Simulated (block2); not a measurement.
# DMRG/STO-3G run of BH2Cl (SMILES BCl)

Aim: the vertical ionisation energy of BH2Cl at DMRG/STO-3G, from 2 runs. The job is set up through a Python script.

The calculation is run with block2 0.5.4.

5 further runs of the same task are left out: 5 set aside as unsound or not needed.

### Step 1. The system as given

BH2Cl has 4 atoms, charge 0, and is taken as a singlet. SMILES: `BCl`. Geometry: relaxed at PBE0-D4/def2-TZVP.

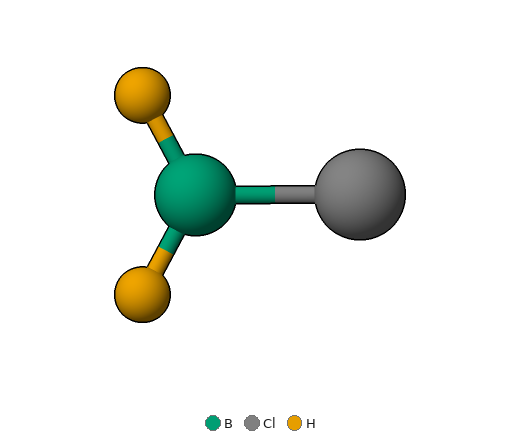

Viewed from a chosen angle; boron teal, chlorine grey, hydrogen amber.

### Step 2. The energy at DMRG/STO-3G

job.py reads:

```python
import numpy as np
from pyscf import cc, dft, gto, mcscf, mp, scf
from pyblock2._pyscf.ao2mo import integrals as itg
from pyblock2.driver.core import DMRGDriver, SymmetryTypes
from scipy.stats import linregress

geom = """
B     -0.22053104     0.04100706    -0.14229638
Cl     2.57947616    -0.74700874     1.36287048
H     -2.09041504    -1.05730177     0.45429016
H     -0.16365028     1.64935296    -1.71322570
"""
mol = gto.M(
    atom=geom,
    basis="sto-3g",
    unit="bohr",
    charge=0,
    spin=0,
    verbose=4,
    max_memory=2000,
)
print("basis functions          = %d" % (mol.nao))
mf = scf.RHF(mol)
mf.conv_tol = 1e-10
mf.max_cycle = 200
mf.kernel()
if not mf.converged:
    mf = mf.newton().run(mf.mo_coeff, mf.mo_occ)
print("reference energy         = %.10f" % (mf.e_tot))
ref = mf
pt = mp.MP2(ref, frozen=6).run()
mycc = cc.CCSD(ref, frozen=6)
mycc.max_cycle = 150
mycc.kernel()
print("MP2 total energy         = %.10f" % (pt.e_tot))
if mycc.converged:
    print(f"CCSD total energy        = {mycc.e_tot:.10f}")
    print(f"CCSD(T) total energy     = {mycc.e_tot + mycc.ccsd_t():.10f}")
    print("T1 diagnostic            = %.4f" % (mycc.get_t1_diagnostic()))
ks = dft.RKS(mol, xc="pbe").set(conv_tol=1e-9, verbose=3).run()
if ks.converged:
    print("E(PBE)                   = %.8f" % (ks.e_tot))
ks = dft.RKS(mol, xc="camb3lyp").set(conv_tol=1e-9, verbose=3).run()
if ks.converged:
    print("E(CAM-B3LYP)             = %.8f" % (ks.e_tot))
ks = dft.RKS(mol, xc="tpss").set(conv_tol=1e-9, verbose=3).run()
if ks.converged:
    print("E(TPSS)                  = %.8f" % (ks.e_tot))
ks = dft.RKS(mol, xc="bhandhlyp").set(conv_tol=1e-9, verbose=3).run()
if ks.converged:
    print(f"E(BHLYP)                 = {ks.e_tot:.8f}")
occ_no, mo = mcscf.addons.make_natural_orbitals(cc.CCSD(mf, frozen=6).run())
mf.mo_coeff = mo
ncas, n_elec, spin, ecore, h1e, g2e, orb_sym = itg.get_rhf_integrals(mf, ncore=6, ncas=10, pg_symm=False, g2e_symm=1)
driver = DMRGDriver(scratch="./tmp", symm_type=SymmetryTypes.SU2, stack_mem=1500 << 20, n_threads=1)
idx = driver.orbital_reordering(h1e, g2e, method="fiedler")
print("orbital order:", idx.tolist())
h1e = h1e[np.ix_(idx, idx)]
g2e = g2e[np.ix_(idx, idx, idx, idx)]
orb_sym = np.array(orb_sym)[idx]
driver.initialize_system(n_sites=ncas, n_elec=n_elec, spin=spin, orb_sym=orb_sym)
mpo = driver.get_qc_mpo(h1e=h1e, g2e=g2e, ecore=ecore, iprint=1)
occs = np.array([1.8] * 6 + [0.2] * 4)[idx]
ket = driver.get_random_mps(tag="GS", bond_dim=25, nroots=1, occs=occs)
bond_dims = [25] * 4 + [50] * 3 + [100] * 3
noises = [0.0001] * 4 + [0.0001] * 3 + [1e-05] * 3 + [0]
thrds = [1e-09] * 10
e = driver.dmrg(mpo, ket, n_sweeps=16, tol=1e-07, bond_dims=bond_dims, noises=noises, thrds=thrds, iprint=1)
ms, dws, es = driver.get_dmrg_results()
print("max discarded weight     = %.3e" % (dws[-1]))
print(f"total energy             = {e:.10f}")
dm1 = driver.get_1pdm(ket)
print("occupation numbers       =", np.round(np.linalg.eigvalsh(dm1)[::-1], 5).tolist())
c_act = mf.mo_coeff[:, 6:16][:, idx]
dm_ao = c_act @ dm1 @ c_act.T + 2 * mf.mo_coeff[:, :6] @ mf.mo_coeff[:, :6].T
print("dipole moment (debye)    =", np.round(scf.hf.dip_moment(mol, dm_ao, verbose=0), 4).tolist())
print(f"max block entropy        = {max(driver.get_bipartite_entanglement(ket)):.4f}")
csf, coef = driver.get_csf_coefficients(ket, cutoff=0.1, iprint=1)
print(f"leading coefficient squared = {np.max(np.abs(coef)) ** 2:.4f}")
ket = driver.adjust_mps(ket, dot=2)[0]
back = [90, 75, 60, 45]
driver.dmrg(mpo, ket, n_sweeps=4 * len(back), tol=0, bond_dims=[m for m in back for _ in range(4)], noises=[0] * (4 * len(back)), thrds=[1e-9] * (4 * len(back)), iprint=1)
ms, dws, es = driver.get_dmrg_results()
ms, dws, es = ms[3::4], dws[3::4], np.array(es)[3::4, 0]
fit = linregress(dws, es)
print("M values                 =", np.round(ms, 1).tolist())
print("discarded weights        =", np.round(dws, 12).tolist())
print("E(M)                     =", np.round(es, 9).tolist())
print("E(DW -> 0)               = %.8f" % (fit.intercept))
print("error estimate           = %.3e" % (abs(fit.intercept - es.min()) / 5))
ci = mcscf.CASCI(mf, 10, (6, 6))
ci.fix_spin_(ss=0)
ci.fcisolver.conv_tol = 1e-10
ci.fcisolver.max_cycle = 200
ci.kernel()
print("E(FCI)                   = %.10f" % (ci.e_tot))
```

Run with:

```sh
$ python job.py
```

The program printed:

```text
[INPUT] verbose = 4
[INPUT] num. atoms = 4
[INPUT] num. electrons = 24
[INPUT] charge = 0
[INPUT] spin (= nelec alpha-beta = 2S) = 0
[INPUT] symmetry False subgroup None
[INPUT] Mole.unit = bohr
[INPUT] Symbol           X                Y                Z      unit          X                Y                Z       unit  Magmom
[INPUT]  1 B     -0.116700000668   0.021700001639  -0.075300001492 AA   -0.220531040000   0.041007060000  -0.142296380000 Bohr   0.0
[INPUT]  2 Cl     1.364999999983  -0.395300001566   0.721199999452 AA    2.579476160000  -0.747008740000   1.362870480000 Bohr   0.0
[INPUT]  3 H     -1.106200000532  -0.559500001749   0.240399999817 AA   -2.090415040000  -1.057301770000   0.454290160000 Bohr   0.0
[INPUT]  4 H     -0.086599998737   0.872799999195  -0.906599997602 AA   -0.163650280000   1.649352960000  -1.713225700000 Bohr   0.0

nuclear repulsion = 37.7830159808302
number of shells = 10
number of NR pGTOs = 48
number of NR cGTOs = 16
basis = sto-3g
ecp = {}
CPU time:         0.91
basis functions          = 16

******** <class 'pyscf.scf.hf.RHF'> ********
method = RHF
initial guess = minao
damping factor = 0
level_shift factor = 0
DIIS = <class 'pyscf.scf.diis.CDIIS'>
diis_start_cycle = 1
diis_space = 8
diis_damp = 0
SCF conv_tol = 1e-10
SCF conv_tol_grad = None
SCF max_cycles = 200
direct_scf = True
direct_scf_tol = 1e-13
chkfile to save SCF result = tmpzlls54ic
max_memory 2000 MB (current use 132 MB)
Set gradient conv threshold to 1e-05
Initial guess from minao.
[... 19 lines left out ...]
converged SCF energy = -480.128634949164
reference energy         = -480.1286349492
[... 22 lines left out ...]
Init t2, MP2 energy = -480.172658485587  E_corr(MP2) -0.0440235364238416
[... 10 lines left out ...]
CCSD converged
[... 1 line left out ...]
MP2 total energy         = -480.1726584850
CCSD total energy        = -480.1879175397
[... 1 line left out ...]
CCSD(T) total energy     = -480.1893416885
[... 10 lines left out ...]
converged SCF energy = -480.682954816232
[... 10 lines left out ...]
converged SCF energy = -480.901552238334
[... 10 lines left out ...]
converged SCF energy = -480.972515711025
[... 10 lines left out ...]
converged SCF energy = -480.944063343619
[... 14 lines left out ...]
Init t2, MP2 energy = -480.172658485587  E_corr(MP2) -0.0440235364238416
[... 10 lines left out ...]
CCSD converged
[... 9 lines left out ...]
integral symmetrize error =  0.0
integral cutoff error =  0.0
[... 51 lines left out ...]
max discarded weight     = 1.036e-08
total energy             = -480.1896261506
[... 1 line left out ...]
dipole moment (debye)    = [-0.8164, 0.2298, -0.4389]
[... 4 lines left out ...]
Sum of weights of included CSF =    0.960031646096024
[... 28 lines left out ...]
Sweep =    8 | Direction = backward | Bond dimension =   60 | Noise =  0.00e+00 | Dav threshold =  1.00e-09
Time elapsed =      4.219 | E =    -480.1896256645 | DE = 4.48e-07 | DW = 8.61328e-07

Sweep =    9 | Direction =  forward | Bond dimension =   60 | Noise =  0.00e+00 | Dav threshold =  1.00e-09
Time elapsed =      4.566 | E =    -480.1896256643 | DE = 2.58e-10 | DW = 8.60287e-07

Sweep =   10 | Direction = backward | Bond dimension =   60 | Noise =  0.00e+00 | Dav threshold =  1.00e-09
Time elapsed =      4.902 | E =    -480.1896256555 | DE = 8.78e-09 | DW = 8.53027e-07

Sweep =   11 | Direction =  forward | Bond dimension =   60 | Noise =  0.00e+00 | Dav threshold =  1.00e-09
Time elapsed =      5.251 | E =    -480.1896256555 | DE = 6.52e-12 | DW = 8.52866e-07

Sweep =   12 | Direction = backward | Bond dimension =   45 | Noise =  0.00e+00 | Dav threshold =  1.00e-09
Time elapsed =      5.547 | E =    -480.1896232470 | DE = 2.41e-06 | DW = 4.19147e-06

Sweep =   13 | Direction =  forward | Bond dimension =   45 | Noise =  0.00e+00 | Dav threshold =  1.00e-09
Time elapsed =      5.818 | E =    -480.1896232470 | DE = -1.94e-11 | DW = 4.19214e-06

Sweep =   14 | Direction = backward | Bond dimension =   45 | Noise =  0.00e+00 | Dav threshold =  1.00e-09
Time elapsed =      6.081 | E =    -480.1896229397 | DE = 3.07e-07 | DW = 4.11491e-06

Sweep =   15 | Direction =  forward | Bond dimension =   45 | Noise =  0.00e+00 | Dav threshold =  1.00e-09
Time elapsed =      6.352 | E =    -480.1896229397 | DE = 5.88e-12 | DW = 4.11494e-06

M values                 = [90, 75, 60, 45]
discarded weights        = [4.7894e-08, 2.25913e-07, 8.52866e-07, 4.114937e-06]
E(M)                     = [-480.189626157, -480.189626113, -480.189625655, -480.18962294]
E(DW -> 0)               = -480.18962627
error estimate           = 2.321e-08

******** <class 'pyscf.mcscf.casci.CASCI'> ********
CAS (6e+6e, 10o), ncore = 6, nvir = 0
natorb = False
canonicalization = True
sorting_mo_energy = False
max_memory 2000 MB (current use 322 MB)
******** <class 'pyscf.fci.addons.SpinPenaltyFCISolver'> ********
max. cycles = 200
conv_tol = 1e-10
davidson only = True
linear dependence = 1e-12
level shift = 0.001
max iter space = 12
max_memory 2000 MB
nroots = 1
pspace_size = 400
spin = None
Density matrix diagonal elements [1.99960363 1.99865916 1.98535676 1.97982889 1.9770984  1.97757883
 0.02366936 0.01892351 0.01962195 0.0196595 ]
CASCI converged
CASCI E = -480.189626173383  E(CI) = -30.6740151007577  S^2 = 0.0000000
E(FCI)                   = -480.1896261734
```

It took 16 s on 1 thread of Arm Neoverse V1, shared host; peak memory 0.3 GiB.

### Step 3. The doublet cation: a single-point energy at DMRG/STO-3G

run_dmrg.py reads:

```python
import numpy as np
from pyscf import cc, dft, gto, mcscf, mp, scf
from pyblock2._pyscf.ao2mo import integrals as itg
from pyblock2.driver.core import DMRGDriver, SymmetryTypes
from scipy.stats import linregress

mol = gto.M(atom=[
    ("B", (-0.116700, 0.021700, -0.075300)),
    ("Cl", (1.365000, -0.395300, 0.721200)),
    ("H", (-1.106200, -0.559500, 0.240400)),
    ("H", (-0.086600, 0.872800, -0.906600)),
], basis="sto-3g", charge=1, spin=1, verbose=3, max_memory=2000)
print("nao                      = %d" % (mol.nao))
mf = scf.ROHF(mol)
mf.conv_tol = 1e-10
mf.max_cycle = 200
mf.kernel()
if not mf.converged:
    mf = mf.newton().run(mf.mo_coeff, mf.mo_occ)
print("E(HF)                    = %.10f" % (mf.e_tot))
# single-reference ladder for comparison
ref = scf.UHF(mol).run(mf.make_rdm1(), conv_tol=1e-10)
pt = mp.MP2(ref, frozen=6).run()
mycc = cc.CCSD(ref, frozen=6)
mycc.max_cycle = 150
mycc.kernel()
print("MP2 total energy         = %.10f" % (pt.e_tot))
if mycc.converged:
    print("CCSD total energy        = %.10f" % (mycc.e_tot))
    print("E(CCSD(T))               = %.10f" % (mycc.e_tot + mycc.ccsd_t()))
# a few density functionals on the same geometry and basis
ks = dft.UKS(mol, xc="pbe").set(conv_tol=1e-9, verbose=3).run(mf.make_rdm1())
if ks.converged:
    print(f"E(PBE)                   = {ks.e_tot:.8f}")
ks = dft.UKS(mol, xc="camb3lyp").set(conv_tol=1e-9, verbose=3).run(mf.make_rdm1())
if ks.converged:
    print("E(CAM-B3LYP)             = %.8f" % (ks.e_tot))
ks = dft.UKS(mol, xc="tpss").set(conv_tol=1e-9, verbose=3).run(mf.make_rdm1())
if ks.converged:
    print("E(TPSS)                  = %.8f" % (ks.e_tot))
ks = dft.UKS(mol, xc="bhandhlyp").set(conv_tol=1e-9, verbose=3).run(mf.make_rdm1())
if ks.converged:
    print("E(BHLYP)                 = %.8f" % (ks.e_tot))
# rotate to MP2 natural orbitals
occ_no, mo = mcscf.addons.make_natural_orbitals(mp.MP2(mf.to_uhf(), frozen=6).run())
mf.mo_coeff = mo
ncas, n_elec, spin, ecore, h1e, g2e, orb_sym = itg.get_rhf_integrals(mf, ncore=6, ncas=10, pg_symm=False, g2e_symm=8)
driver = DMRGDriver(scratch="./tmp", symm_type=SymmetryTypes.SU2, stack_mem=1500 << 20, n_threads=1)
driver.initialize_system(n_sites=ncas, n_elec=n_elec, spin=spin, orb_sym=orb_sym)
mpo = driver.get_qc_mpo(h1e=h1e, g2e=g2e, ecore=ecore, iprint=1)
occs = np.array([1.7] * 5 + [1.0] * 1 + [0.3] * 4)
ket = driver.get_random_mps(tag="GS", bond_dim=12, nroots=1, occs=occs)
bond_dims = [12] * 2 + [25] * 2 + [50] * 3 + [100] * 3
noises = [0.001] * 2 + [0.0001] * 2 + [0.0001] * 3 + [1e-05] * 3 + [0]
thrds = [1e-08] * 10
e = driver.dmrg(mpo, ket, n_sweeps=16, tol=1e-07, bond_dims=bond_dims, noises=noises, thrds=thrds, iprint=2)
ms, dws, es = driver.get_dmrg_results()
print("discarded weight         = %.3e" % (dws[-1]))
print(f"final energy             = {e:.10f}")
# extrapolation to zero discarded weight
ket = driver.adjust_mps(ket, dot=2)[0]
back = [90, 75, 60, 45]
driver.dmrg(mpo, ket, n_sweeps=4 * len(back), tol=0, bond_dims=[m for m in back for _ in range(4)], noises=[0] * (4 * len(back)), thrds=[1e-9] * (4 * len(back)), iprint=1)
ms, dws, es = driver.get_dmrg_results()
ms, dws, es = ms[3::4], dws[3::4], np.array(es)[3::4, 0]
fit = linregress(dws, es)
print("bond dimensions          =", np.round(ms, 1).tolist())
print("DW(M)                    =", np.round(dws, 12).tolist())
print("energies at each M       =", np.round(es, 9).tolist())
print(f"extrapolated energy      = {fit.intercept:.8f}")
print("extrapolation error      = %.3e" % (abs(fit.intercept - es.min()) / 5))
# exact diagonalisation in the same space
ci = mcscf.CASCI(mf, 10, (6, 5))
ci.fix_spin_(ss=0.75)
ci.fcisolver.conv_tol = 1e-10
ci.fcisolver.max_cycle = 200
ci.kernel()
print(f"E(FCI)                   = {ci.e_tot:.10f}")
```

Run with:

```sh
$ python run_dmrg.py
```

The program printed:

```text
nao                      = 16
converged SCF energy = -479.758264910861
E(HF)                    = -479.7582649109
converged SCF energy = -479.759284524209  <S^2> = 0.75371175  2S+1 = 2.0037083
E(UMP2) = -479.800885833318  E_corr = -0.0416013091088499
E(SCS-UMP2) = -479.804614252828  E_corr = -0.045329728619328
E(UCCSD) = -479.820946470099  E_corr = -0.06166194589012813
MP2 total energy         = -479.8008858333
CCSD total energy        = -479.8209464701
UCCSD(T) correction = -0.00120937034595941
E(CCSD(T))               = -479.8221558404
converged SCF energy = -480.29762317439  <S^2> = 0.75111766  2S+1 = 2.0011173
E(PBE)                   = -480.29762317
converged SCF energy = -480.503057514358  <S^2> = 0.75233304  2S+1 = 2.0023317
E(CAM-B3LYP)             = -480.50305751
converged SCF energy = -480.582087061704  <S^2> = 0.75194056  2S+1 = 2.0019396
E(TPSS)                  = -480.58208706
converged SCF energy = -480.545561752044  <S^2> = 0.75282897  2S+1 = 2.002827
E(BHLYP)                 = -480.54556175
E(UMP2) = -479.799620734728  E_corr = -0.0413558238662375
E(SCS-UMP2) = -479.803433350803  E_corr = -0.0451684399419649
integral symmetrize error =  0.0
integral cutoff error =  0.0
mpo terms =       5865

[... 47 lines left out ...]
 <-- Site =    7-   8 .. Mmps =    7 Ndav =   3 E =   -479.7912278181 Error = 0.00e+00 FLOPS = 1.18e+08 Tdav = 0.00 T = 0.00
[... 19 lines left out ...]
 --> Site =    3-   4 .. Mmps =   25 Ndav =   4 E =   -479.8079716297 Error = 0.00e+00 FLOPS = 1.10e+09 Tdav = 0.00 T = 0.01
[... 19 lines left out ...]
 <-- Site =    3-   4 .. Mmps =   25 Ndav =   6 E =   -479.8174008845 Error = 5.25e-07 FLOPS = 1.81e+09 Tdav = 0.00 T = 0.02
[... 19 lines left out ...]
 --> Site =    7-   8 .. Mmps =   50 Ndav =   1 E =   -479.8199428156 Error = 4.47e-11 FLOPS = 6.33e+08 Tdav = 0.00 T = 0.01
[... 28 lines left out ...]
 --> Site =    0-   1 .. Mmps =    4 Ndav =   1 E =   -479.8211650407 Error = 0.00e+00 FLOPS = 2.99e+08 Tdav = 0.00 T = 0.00
[... 19 lines left out ...]
 <-- Site =    6-   7 .. Mmps =   31 Ndav =   2 E =   -479.8215683964 Error = 0.00e+00 FLOPS = 1.65e+09 Tdav = 0.00 T = 0.02
[... 19 lines left out ...]
 --> Site =    4-   5 .. Mmps =  100 Ndav =   7 E =   -479.8227877016 Error = 4.76e-05 FLOPS = 4.05e+09 Tdav = 0.30 T = 0.47
[... 19 lines left out ...]
 <-- Site =    2-   3 .. Mmps =  100 Ndav =   1 E =   -479.8226427915 Error = 1.40e-09 FLOPS = 2.28e+09 Tdav = 0.00 T = 0.05
[... 19 lines left out ...]
 --> Site =    8-   9 .. Mmps =   18 Ndav =   1 E =   -479.8226427755 Error = 1.13e-20 FLOPS = 2.10e+08 Tdav = 0.00 T = 0.01
[... 12 lines left out ...]
 <-- Site =    5-   6 .. Mmps =  100 Ndav =   2 E =   -479.8226427893 Error = 2.09e-09 FLOPS = 3.37e+09 Tdav = 0.02 T = 0.15
 <-- Site =    4-   5 .. Mmps =  100 Ndav =   7 E =   -479.8227947277 Error = 4.85e-05 FLOPS = 4.06e+09 Tdav = 0.32 T = 0.47
 <-- Site =    3-   4 .. Mmps =  100 Ndav =   5 E =   -479.8226428374 Error = 2.29e-12 FLOPS = 3.49e+09 Tdav = 0.04 T = 0.11
 <-- Site =    2-   3 .. Mmps =   85 Ndav =   1 E =   -479.8226428374 Error = 9.78e-20 FLOPS = 2.29e+09 Tdav = 0.00 T = 0.05
 <-- Site =    1-   2 .. Mmps =   57 Ndav =   1 E =   -479.8226428374 Error = 7.51e-20 FLOPS = 1.27e+09 Tdav = 0.00 T = 0.03
 <-- Site =    0-   1 .. Mmps =   23 Ndav =   1 E =   -479.8226428374 Error = 4.70e-21 FLOPS = 3.15e+08 Tdav = 0.00 T = 0.01
[... 9 lines left out ...]
final energy             = -479.8227947277
[... 16 lines left out ...]
Sweep =    5 | Direction = backward | Bond dimension =   75 | Noise =  0.00e+00 | Dav threshold =  1.00e-09
Time elapsed =      4.379 | E =    -479.8227529289 | DE = 1.52e-05 | DW = 1.25274e-04

Sweep =    6 | Direction =  forward | Bond dimension =   75 | Noise =  0.00e+00 | Dav threshold =  1.00e-09
Time elapsed =      4.971 | E =    -479.8227466805 | DE = 6.25e-06 | DW = 1.23005e-04

Sweep =    7 | Direction = backward | Bond dimension =   75 | Noise =  0.00e+00 | Dav threshold =  1.00e-09
Time elapsed =      5.554 | E =    -479.8227467120 | DE = -3.15e-08 | DW = 1.23014e-04

Sweep =    8 | Direction =  forward | Bond dimension =   60 | Noise =  0.00e+00 | Dav threshold =  1.00e-09
Time elapsed =      6.052 | E =    -479.8227205051 | DE = 2.62e-05 | DW = 2.38762e-04

Sweep =    9 | Direction = backward | Bond dimension =   60 | Noise =  0.00e+00 | Dav threshold =  1.00e-09
Time elapsed =      6.459 | E =    -479.8226120154 | DE = 1.08e-04 | DW = 2.02162e-04

Sweep =   10 | Direction =  forward | Bond dimension =   60 | Noise =  0.00e+00 | Dav threshold =  1.00e-09
Time elapsed =      6.874 | E =    -479.8225538554 | DE = 5.82e-05 | DW = 1.79764e-04

Sweep =   11 | Direction = backward | Bond dimension =   60 | Noise =  0.00e+00 | Dav threshold =  1.00e-09
Time elapsed =      7.275 | E =    -479.8225545053 | DE = -6.50e-07 | DW = 1.79957e-04

Sweep =   12 | Direction =  forward | Bond dimension =   45 | Noise =  0.00e+00 | Dav threshold =  1.00e-09
Time elapsed =      7.621 | E =    -479.8225021404 | DE = 5.24e-05 | DW = 4.96392e-04

Sweep =   13 | Direction = backward | Bond dimension =   45 | Noise =  0.00e+00 | Dav threshold =  1.00e-09
Time elapsed =      7.908 | E =    -479.8222612427 | DE = 2.41e-04 | DW = 4.15228e-04

Sweep =   14 | Direction =  forward | Bond dimension =   45 | Noise =  0.00e+00 | Dav threshold =  1.00e-09
Time elapsed =      8.204 | E =    -479.8221368910 | DE = 1.24e-04 | DW = 3.62450e-04

Sweep =   15 | Direction = backward | Bond dimension =   45 | Noise =  0.00e+00 | Dav threshold =  1.00e-09
Time elapsed =      8.490 | E =    -479.8221359688 | DE = 9.22e-07 | DW = 3.62157e-04

bond dimensions          = [90, 75, 60, 45]
DW(M)                    = [6.7413899e-05, 0.000123013536, 0.000179956601, 0.000362157385]
energies at each M       = [-479.822778834, -479.822746712, -479.822554505, -479.822135969]
extrapolated energy      = -479.82297370
extrapolation error      = 3.897e-05
CASCI E = -479.822804006366  E(CI) = -30.3051246232303  S^2 = 0.7500000
E(FCI)                   = -479.8228040064
```

It took 22 s on 1 thread of Arm Neoverse V1, shared host; peak memory 0.31 GiB.

### Step 4. What came out

Level: DMRG/STO-3G, 6 core orbitals frozen.

| quantity | value |
| --- | --- |
| run 1, DMRG/STO-3G: total energy | -480.18963 Eh |
| run 1, DMRG/STO-3G: dipole moment (of the density that the program reports) | 0.95 D |
| run 1, DMRG/STO-3G: T1 diagnostic of the CCSD step | 0.014 |
| doublet cation: total energy | -479.82279 Eh |
| vertical ionisation energy (to the doublet cation) | 9.982 eV |

In words: The vertical ionisation energy comes to 9.98 eV (963 kJ/mol). In a minimal basis such a difference can be off by several eV, whatever the method.
